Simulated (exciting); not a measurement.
## ScF3: the F K edge from the Bethe–Salpeter equation

Aim: the F K absorption edge of ScF3 with the electron–hole interaction treated explicitly, and what each term of the kernel does.

Main program and level: exciting sodium; X-ray absorption, core-level Bethe-Salpeter equation, exchange and statically screened direct term, Tamm-Dancoff, all-electron LAPW+lo LDA.

## Step 1: Starting point

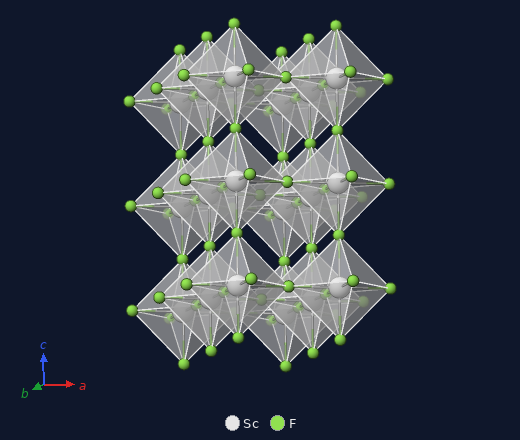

Start, viewed slightly off an axis; scandium white, fluorine green. 1×2×2 cells are drawn. Some periodic images of atoms are drawn too.

As a file:

```cif
data_structure
_symmetry_space_group_name_H-M 'P 1'
_symmetry_Int_Tables_number 1
_cell_length_a 4.0125
_cell_length_b 4.0125
_cell_length_c 4.0125
_cell_angle_alpha 90.000
_cell_angle_beta 90.000
_cell_angle_gamma 90.000
_cell_volume 64.60
loop_
_atom_site_label
_atom_site_type_symbol
_atom_site_fract_x
_atom_site_fract_y
_atom_site_fract_z
_atom_site_occupancy
Sc1 Sc 0.00000 0.00000 0.00000 1
F2 F 0.00000 0.00000 0.50000 1
F3 F 0.00000 0.50000 0.00000 1
F4 F 0.50000 0.00000 0.00000 1
```

Differences between curves are given as r.m.s. difference over r.m.s. height.

## Step 2: Ground state

The species files are the program's own, with muffin-tin radii set in the input.

input.xml

```
<input>
  <title>ScF3</title>
  <structure speciespath="." autormt="false" epslat="1.0e-5">
    <crystal>
      <basevect>7.5824315874 0.0000000000 0.0000000000</basevect>
      <basevect>0.0000000000 7.5824315874 0.0000000000</basevect>
      <basevect>0.0000000000 0.0000000000 7.5824315874</basevect>
    </crystal>
    <species speciesfile="Sc.xml" rmt="2.132">
      <atom coord="0.0000000000 0.0000000000 0.0000000000"/>
    </species>
    <species speciesfile="F.xml" rmt="1.546">
      <atom coord="0.0000000000 0.0000000000 0.5000000000"/>
      <atom coord="0.0000000000 0.5000000000 0.0000000000"/>
      <atom coord="0.5000000000 0.0000000000 0.0000000000"/>
    </species>
  </structure>
  <groundstate do="fromscratch" xctype="LDA_PW" ngridk="4 4 4" rgkmax="7" gmaxvr="14" nempty="8" swidth="0.001" maxscl="100" epsengy="1e-5"/>
</input>
```

Command:

```
> OMP_NUM_THREADS=1 mpirun -n 2 exciting
```

Numbers of over 12 decimals in the logs are rounded to 6 here.

What it wrote:

```text
EXCITING SODIUM started
********************************************************************************
* Ground-state run starting from atomic densities                              *
********************************************************************************
+ Starting initialization                                                      +
[... lattice and species ...]
 Spin treatment                             :    spin-unpolarised
 Number of Bravais lattice symmetries       :      48
[...]
+ Self-consistent loop stopped                                                 +
 STATE.OUT is written
********************************************************************************
* Groundstate module stopped                                                   *
********************************************************************************
 Total time spent (seconds)                 :        56.57
- CAUTION! Warnings have been written in file WARNING.OUT !                    -
| EXCITING SODIUM stopped                                                      =
[key lines of the parts left out:]
Total energy                               :     -1060.91790235
Fermi energy                               :         0.00985105
```

It took 58 s on 2 MPI ranks of Arm Neoverse V1, shared host.

The warnings file holds hints only, no warning.

The mesh shows a gap of 6.21 eV. Core levels (Dirac, from the valence top):

| atom | level | energy (eV) |
| --- | --- | --- |
| Sc | 1s1/2 | -4375.1 |
| Sc | 2s1/2 | -463.9 |
| Sc | 2p1/2 | -382.0 |
| Sc | 2p3/2 | -377.4 |
| F | 1s1/2 | -646.9 |

## Step 3: A richer basis for the empty states

Each species file gets more local orbitals, built from u and its energy derivative at 0.15 Ha and u at 0.9 Ha.

input.xml is that of step 2.

SPECIES.xml, added lines

```
<lo l="L">  <!-- L = 0, 1, 2 -->
  <wf matchingOrder="0" trialEnergy="0.1500" searchE="false"/>
  <wf matchingOrder="1" trialEnergy="0.1500" searchE="false"/>
  <wf matchingOrder="0" trialEnergy="0.9000" searchE="false"/>
</lo>
```

Command:

```
> OMP_NUM_THREADS=1 mpirun -n 2 exciting
```

What it wrote:

```text
EXCITING SODIUM started
********************************************************************************
* Ground-state run starting from atomic densities                              *
********************************************************************************
+ Starting initialization                                                      +
[... lattice and species ...]
 Spin treatment                             :    spin-unpolarised
 Number of Bravais lattice symmetries       :      48
[...]
+ Self-consistent loop stopped                                                 +
 STATE.OUT is written
********************************************************************************
* Groundstate module stopped                                                   *
********************************************************************************
 Total time spent (seconds)                 :        57.26
- CAUTION! Warnings have been written in file WARNING.OUT !                    -
| EXCITING SODIUM stopped                                                      =
[key lines of the parts left out:]
Total energy                               :     -1060.92301321
Fermi energy                               :         0.01099937
```

It took 58 s on 2 MPI ranks.

Against the first ground state the total energy moves by -35 meV an atom and the gap by 0.00 eV.

## Step 4: Screening, kernels and BSE for F atom 2

The absorber has 2 Sc at 2.01 Å (linear, site symmetry 4/mmm).

input.xml: that of step 3 with these lines changed.

```diff
@@ -17,3 +17,20 @@
   </structure>
-  <groundstate do="fromscratch" xctype="LDA_PW" ngridk="4 4 4" rgkmax="7" gmaxvr="14" nempty="8" swidth="0.001" maxscl="100" epsengy="1e-5"/>
+  <groundstate do="skip" xctype="LDA_PW" ngridk="4 4 4" rgkmax="7" gmaxvr="14" nempty="8" swidth="0.001" maxscl="100" epsengy="1e-5"/>
+  <xs xstype="BSE" ngridk="4 4 4" ngridq="4 4 4" vkloff="0.097 0.273 0.493" rgkmax="7" nempty="33" gqmax="3" lmaxapwwf="5" lmaxemat="2" broad="0.01654" tevout="true">
+    <energywindow intv="23.554 25.171" points="439"/>
+    <screening screentype="full" nempty="54"/>
+    <BSE xas="true" xasspecies="2" xasatom="1" xasedge="K" bsetype="singlet" nstlxas="1 29"/>
+    <qpointset>
+      <qpoint>0 0 0</qpoint>
+    </qpointset>
+    <plan>
+      <doonly task="xsgeneigvec"/>
+      <doonly task="writepmatxs"/>
+      <doonly task="scrgeneigvec"/>
+      <doonly task="scrwritepmat"/>
+      <doonly task="screen"/>
+      <doonly task="scrcoulint"/>
+      <doonly task="exccoulint"/>
+    </plan>
+  </xs>
 </input>
```

input.xml for the last start (plan only)

```
  <plan>
    <doonly task="bse"/>
  </plan>
```

Command:

```
> OMP_NUM_THREADS=1 mpirun -n 2 exciting
> OMP_NUM_THREADS=2 exciting
```

What it wrote:

```text
| EXCITING SODIUM started for task xsgeneigvec ( 301)                          =
One-shot GS runs for BSE calculations
One-shot GS runs for k+qmt/2 grids
Info(xsgeneigvec): Generating eigenvectors for Q-point      1
Info(xsgeneigvec): Generation of eigenvectors finished
| EXCITING SODIUM started for task writepmatxs ( 320)                          =
Info(writepmatxs): Momentum matrix elements finished
| EXCITING SODIUM started for task scrgeneigvec ( 401)                         =
One-shot GS runs for BSE calculations
One-shot GS runs for k+qmt/2 grids
[...]
Info(setup_bse_block): Setting up RR part of hamiltonian
Info(setup_bse_block): Singlet spin state
Info(bse): Diagonalizing RR Hamiltonian (TDA)
Info(bse): Invoking Lapack routine ZHEEVR
      3712 eigen solutions found in the interval:
         i1=       1 i2=    3712
Info(bse): Writing excition energies and oscillator strengths to text file.
Info(makespectrum_dist): Making spectrum using formula for coupling with time reversed AR basis.
Info(makespectrum_dist): Using formalism for vanishing momentum transfer.
Info(writederived): Writing quantities derived from the macroscopic dielectric function.
Info(bselauncher): Spectrum finished for iqmt=  1
Info(bselauncher): All done for BSE type singlet
```

It took 28 min on 2 MPI ranks.

Wall time by task: xsgeneigvec 24 s, writepmatxs 9.7 s, scrgeneigvec 24 s, scrwritepmat 5.5 s, screen 3.7 min, scrcoulint 11 min, exccoulint 12 min, bse 49 s.

The F K spectrum of F atom 2 (energy from the Kohn–Sham onset, core level to the lowest empty state found on the meshes used, 652.95 eV; the ground-state mesh sets it, and the shifted mesh has its lowest transition 0.05 eV above it; Im ε scaled to the maximum of the singlet run; cut below the end of the band set):

| E (eV) | Im ε |
| --- | --- |
| -6.0 | 0.03 |
| -5.0 | 0.05 |
| -4.0 | 0.12 |
| -3.0 | 0.62 |
| -2.0 | 0.41 |
| -1.0 | 0.55 |
| 0.0 | 0.37 |
| 1.0 | 0.39 |
| 2.0 | 0.40 |
| 3.0 | 0.29 |
| 4.0 | 0.31 |
| 5.0 | 0.43 |
| 6.0 | 0.40 |
| 7.0 | 0.57 |
| 8.0 | 0.39 |
| 9.0 | 0.37 |
| 10.0 | 0.24 |
| 11.0 | 0.17 |
| 12.0 | 0.15 |
| 13.0 | 0.14 |
| 14.0 | 0.22 |
| 15.0 | 0.15 |
| 16.0 | 0.19 |
| 17.0 | 0.33 |
| 18.0 | 0.21 |
| 19.0 | 0.13 |
| 20.0 | 0.10 |
| 21.0 | 0.08 |
| 22.0 | 0.08 |
| 23.0 | 0.07 |

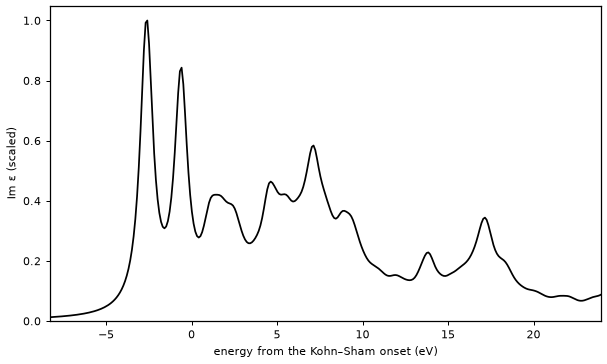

The F K edge of F atom 2.

Maxima (height): -2.6 eV (1.00), -0.6 eV (0.84), 1.4 eV (0.42), 4.6 eV (0.46), 7.1 eV (0.58), 8.9 eV (0.37) and 17.2 eV (0.34); 1 lower ones aren't listed.

The Hamiltonian has 3712 rows. The lowest groups of eigenvalues and the brightest ones, on the scale above (the program counts from the shifted mesh's onset, 0.05 eV higher). Core spinors bring spin-forbidden partners, so dark means forbidden by spin or by symmetry, and the shifted mesh splits states that symmetry would keep together:

| energy (eV) | states within 10 meV | relative strength |
| --- | --- | --- |
| -2.704 | 4 | dark |
| -2.656 | 2 | dark |
| -2.634 | 2 | 1.00 |
| -2.201 | 2 | dark |
| -2.177 | 2 | dark |
| -1.112 | 2 | dark |
| -0.609 | 1 | 0.75 |
| 4.505 | 2 | 0.15 |
| 5.593 | 2 | 0.087 |
| 7.020 | 2 | 0.079 |
| 7.156 | 2 | 0.076 |
| 7.179 | 3 | 0.092 |

## Step 5: Independent particles

input.xml: that of step 4 with these lines changed.

```diff
@@ -21,3 +21,3 @@
     <screening screentype="full" nempty="54"/>
-    <BSE xas="true" xasspecies="2" xasatom="1" xasedge="K" bsetype="singlet" nstlxas="1 29"/>
+    <BSE xas="true" xasspecies="2" xasatom="1" xasedge="K" bsetype="IP" nstlxas="1 29"/>
     <qpointset>
@@ -26,9 +26,3 @@
     <plan>
-      <doonly task="xsgeneigvec"/>
-      <doonly task="writepmatxs"/>
-      <doonly task="scrgeneigvec"/>
-      <doonly task="scrwritepmat"/>
-      <doonly task="screen"/>
-      <doonly task="scrcoulint"/>
-      <doonly task="exccoulint"/>
+      <doonly task="bse"/>
     </plan>
```

Command:

```
> OMP_NUM_THREADS=2 exciting
```

What it wrote:

```text
| EXCITING SODIUM started for task bse ( 445)                                  =
Info(bselauncher): Init time:    0.652084
Info(bselauncher): Setting up and diagonalizing BSE Hamiltonian.
Info(bselauncher): Using momentum transfer vectors from list :   1 to  1
Info(bselauncher): Distributing qmt-points over   1 processes.
Info(bselauncher): BSE type: IP
Info(bselauncher): Momentum transfer list index: iqmt=  1
Info(bselauncher): Momentum transfer: vqmtl=   0.000   0.000   0.000
Info(bse): Inspecting occupations...
Info(setranges_modxs): Number of non-reduced k-points:       64
[...]
highest unoccupied state:  45
  Opening gap with a scissor of:      0.000/H      0.000/eV
Info(select_transitions): Number of participating transitions:    3712
Info(bse): Selecting transitions...
Info(bse):bsegap (eV):   652.999153
Info(bse): IP requested, nothing much to do
Info(bse): Writing excition energies and oscillator strengths to text file.
Info(makespectrum_dist): Making spectrum using formula for coupling with time reversed AR basis.
Info(makespectrum_dist): Using formalism for vanishing momentum transfer.
Info(writederived): Writing quantities derived from the macroscopic dielectric function.
Info(bselauncher): Spectrum finished for iqmt=  1
Info(bselauncher): All done for BSE type IP
```

Wall time 1.5 s (2 threads).

Maxima (height): 1.1 eV (0.55), 4.1 eV (0.52), 6.8 eV (0.29), 11.4 eV (0.61) and 20.1 eV (0.45); 1 lower ones aren't listed. The spectrum differs from the singlet run by 79 % r.m.s. Moving the earlier curve by +3.9 eV leaves 39 %. The highest maximum lies at 11.4 eV (0.61), against -2.6 eV (1.00).

## Step 6: Exchange alone

input.xml: that of step 5 with these lines changed.

```diff
@@ -21,3 +21,3 @@
     <screening screentype="full" nempty="54"/>
-    <BSE xas="true" xasspecies="2" xasatom="1" xasedge="K" bsetype="IP" nstlxas="1 29"/>
+    <BSE xas="true" xasspecies="2" xasatom="1" xasedge="K" bsetype="RPA" nstlxas="1 29"/>
     <qpointset>
```

Command:

```
> OMP_NUM_THREADS=2 exciting
```

What it wrote:

```text
| EXCITING SODIUM started for task bse ( 445)                                  =
Info(bselauncher): Init time:    0.658723
Info(bselauncher): Setting up and diagonalizing BSE Hamiltonian.
Info(bselauncher): Using momentum transfer vectors from list :   1 to  1
Info(bselauncher): Distributing qmt-points over   1 processes.
Info(bselauncher): BSE type: RPA
Info(bselauncher): Momentum transfer list index: iqmt=  1
Info(bselauncher): Momentum transfer: vqmtl=   0.000   0.000   0.000
Info(bse): Inspecting occupations...
Info(setranges_modxs): Number of non-reduced k-points:       64
[...]
Info(setup_bse_block): Setting up RR part of hamiltonian
Info(setup_bse_block): Using RPA approximation
Info(bse): Diagonalizing RR Hamiltonian (TDA)
Info(bse): Invoking Lapack routine ZHEEVR
      3712 eigen solutions found in the interval:
         i1=       1 i2=    3712
Info(bse): Writing excition energies and oscillator strengths to text file.
Info(makespectrum_dist): Making spectrum using formula for coupling with time reversed AR basis.
Info(makespectrum_dist): Using formalism for vanishing momentum transfer.
Info(writederived): Writing quantities derived from the macroscopic dielectric function.
Info(bselauncher): Spectrum finished for iqmt=  1
Info(bselauncher): All done for BSE type RPA
```

The job ended after 46 s (2 threads).

Maxima (height): 1.1 eV (0.54), 4.1 eV (0.52), 6.8 eV (0.29), 11.4 eV (0.61) and 20.1 eV (0.46); 1 lower ones aren't listed. Against the independent-particle run the r.m.s. difference is 2 %.

## Step 7: Local-field cutoff

Changed against the first singlet run: cutoff of the kernels (bohr⁻¹) from 3 to 1.5.

input.xml: that of step 6 with these lines changed.

```diff
@@ -18,6 +18,6 @@
   <groundstate do="skip" xctype="LDA_PW" ngridk="4 4 4" rgkmax="7" gmaxvr="14" nempty="8" swidth="0.001" maxscl="100" epsengy="1e-5"/>
-  <xs xstype="BSE" ngridk="4 4 4" ngridq="4 4 4" vkloff="0.097 0.273 0.493" rgkmax="7" nempty="33" gqmax="3" lmaxapwwf="5" lmaxemat="2" broad="0.01654" tevout="true">
+  <xs xstype="BSE" ngridk="4 4 4" ngridq="4 4 4" vkloff="0.097 0.273 0.493" rgkmax="7" nempty="33" gqmax="1.5" lmaxapwwf="5" lmaxemat="2" broad="0.01654" tevout="true">
     <energywindow intv="23.554 25.171" points="439"/>
     <screening screentype="full" nempty="54"/>
-    <BSE xas="true" xasspecies="2" xasatom="1" xasedge="K" bsetype="RPA" nstlxas="1 29"/>
+    <BSE xas="true" xasspecies="2" xasatom="1" xasedge="K" bsetype="singlet" nstlxas="1 29"/>
     <qpointset>
@@ -26,3 +26,6 @@
     <plan>
-      <doonly task="bse"/>
+      <doonly task="xsgeneigvec"/>
+      <doonly task="screen"/>
+      <doonly task="scrcoulint"/>
+      <doonly task="exccoulint"/>
     </plan>
```

input.xml for the last start (plan only)

```
  <plan>
    <doonly task="bse"/>
  </plan>
```

Command:

```
> OMP_NUM_THREADS=1 mpirun -n 2 exciting
> OMP_NUM_THREADS=2 exciting
```

What it wrote:

```text
| EXCITING SODIUM started for task xsgeneigvec ( 301)                          =
One-shot GS runs for BSE calculations
One-shot GS runs for k+qmt/2 grids
Info(xsgeneigvec): Generating eigenvectors for Q-point      1
Info(xsgeneigvec): Generation of eigenvectors finished
| EXCITING SODIUM started for task screen ( 430)                               =
Info(screenlauncher): Calculating screening for unshifted q-grid.
Info(screenlauncher): Number of q points:      10
Info(screenlauncher): lowest (partially)  unoccupied state:     17
[...]
Info(setup_bse_block): Setting up RR part of hamiltonian
Info(setup_bse_block): Singlet spin state
Info(bse): Diagonalizing RR Hamiltonian (TDA)
Info(bse): Invoking Lapack routine ZHEEVR
      3712 eigen solutions found in the interval:
         i1=       1 i2=    3712
Info(bse): Writing excition energies and oscillator strengths to text file.
Info(makespectrum_dist): Making spectrum using formula for coupling with time reversed AR basis.
Info(makespectrum_dist): Using formalism for vanishing momentum transfer.
Info(writederived): Writing quantities derived from the macroscopic dielectric function.
Info(bselauncher): Spectrum finished for iqmt=  1
Info(bselauncher): All done for BSE type singlet
```

Wall time 9.8 min (2 MPI ranks).

Wall time by task: xsgeneigvec 25 s, screen 1.7 min, scrcoulint 5.3 min, exccoulint 92 s, bse 44 s.

These settings are cheaper. The spectrum differs from the singlet run by 16 % r.m.s. Moving the earlier curve by +0.2 eV leaves 8 %. The first bright state moves from -2.63 to -2.48 eV. The kernels miss the short-range part of the Coulomb interaction, its components above their cutoff.

| E (eV) | first run | this run |
| --- | --- | --- |
| -6.0 | 0.03 | 0.03 |
| -5.0 | 0.05 | 0.04 |
| -4.0 | 0.12 | 0.09 |
| -3.0 | 0.62 | 0.43 |
| -2.0 | 0.41 | 0.51 |
| -1.0 | 0.55 | 0.37 |
| 0.0 | 0.37 | 0.52 |
| 1.0 | 0.39 | 0.38 |
| 2.0 | 0.40 | 0.42 |
| 3.0 | 0.29 | 0.30 |
| 4.0 | 0.31 | 0.31 |
| 5.0 | 0.43 | 0.46 |
| 6.0 | 0.40 | 0.42 |
| 7.0 | 0.57 | 0.60 |
| 8.0 | 0.39 | 0.42 |
| 9.0 | 0.37 | 0.37 |
| 10.0 | 0.24 | 0.24 |
| 11.0 | 0.17 | 0.17 |
| 12.0 | 0.15 | 0.15 |
| 13.0 | 0.14 | 0.14 |
| 14.0 | 0.22 | 0.22 |
| 15.0 | 0.15 | 0.15 |
| 16.0 | 0.19 | 0.19 |
| 17.0 | 0.33 | 0.32 |
| 18.0 | 0.21 | 0.21 |
| 19.0 | 0.13 | 0.13 |
| 20.0 | 0.10 | 0.10 |
| 21.0 | 0.08 | 0.08 |
| 22.0 | 0.08 | 0.08 |
| 23.0 | 0.07 | 0.07 |

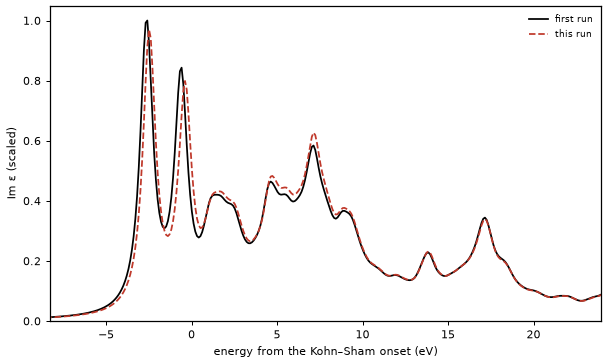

This run beside the first singlet run.

(Continued in part 2 of 2.)

[Banner, clock and machine lines of the logs are left out without a mark of their own.]

[Logs are printed without paths, hosts, clocks, repeated set-up lines and the standing remarks that a program may print on its own settings, such as how far it seeks lower states.]

[Hosts, paths, dates, database ids (printed as entryN), source tags and the programs' standing remarks are cut or masked in the printed files.]
